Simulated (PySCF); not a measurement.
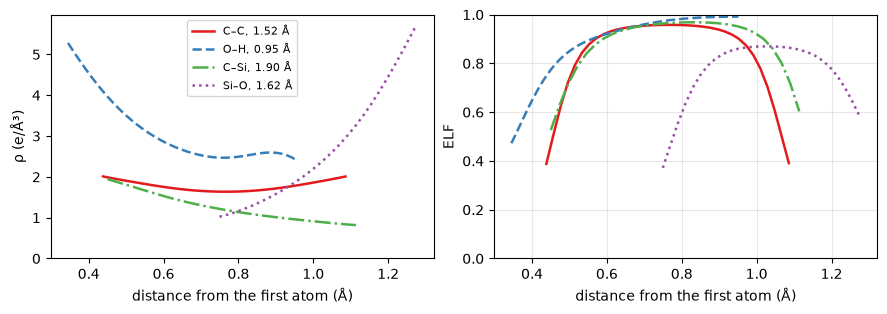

Figure. C₃H₁₀O₂Si (SMILES CCC[SiH](O)O). Electron density and ELF along straight lines between neighbouring atoms. The curves leave out the atomic cores.

Geometry: GFN2-xTB.

The calculation used PBE0/pcSseg-1, SCF density, gas phase, non-relativistic (PySCF).

```yaml
atoms:
  - { symbol: C, position_ang: [2.4836, 0.1298, -0.0213] }
  - { symbol: C, position_ang: [1.0959, -0.4950, -0.1065] }
  - { symbol: C, position_ang: [-0.0103, 0.5551, -0.0626] }
  - { symbol: Si, position_ang: [-1.7467, -0.1995, -0.1587] }
  - { symbol: O, position_ang: [-1.8831, -1.2584, 1.0600] }
  - { symbol: O, position_ang: [-2.9373, 0.8982, 0.0821] }
  - { symbol: H, position_ang: [2.6477, 0.8102, -0.8553] }
  - { symbol: H, position_ang: [3.2542, -0.6379, -0.0483] }
  - { symbol: H, position_ang: [2.5924, 0.6919, 0.9042] }
  - { symbol: H, position_ang: [0.9564, -1.1905, 0.7219] }
  - { symbol: H, position_ang: [1.0125, -1.0678, -1.0323] }
  - { symbol: H, position_ang: [0.0949, 1.1343, 0.8580] }
  - { symbol: H, position_ang: [0.1411, 1.2565, -0.8872] }
  - { symbol: H, position_ang: [-1.9744, -0.8697, -1.4414] }
  - { symbol: H, position_ang: [-2.7419, -1.4230, 1.4407] }
  - { symbol: H, position_ang: [-2.9926, 1.6748, -0.4647] }
```

What kind of bonding do the profiles show?

Answer. C–C (1.52 Å): ρ is about 1.6 e/Å³ halfway; the ELF peaks at about 0.95 between the atoms; a covalent bond.
O–H (0.95 Å): the density is about 3.7 e/Å³ at the midpoint; the ELF climbs to about 1 towards the hydrogen, as it does in any bond to H; an ordinary covalent bond to hydrogen.
C–Si (1.90 Å): ρ is about 0.96 e/Å³ halfway; the ELF peaks at about 0.95 between the atoms: a shared electron pair.
Si–O (1.62 Å): the density is about 1.2 e/Å³ at the midpoint; the ELF peaks at about 0.85 between the atoms: a polar covalent bond.

The PBE0/pcSseg-1 NMR shielding run behind this (16 atoms in its input) took 24 s of wall time on one thread of Arm Neoverse V1, with a peak memory of 0.73 GiB. The host was shared with other jobs.
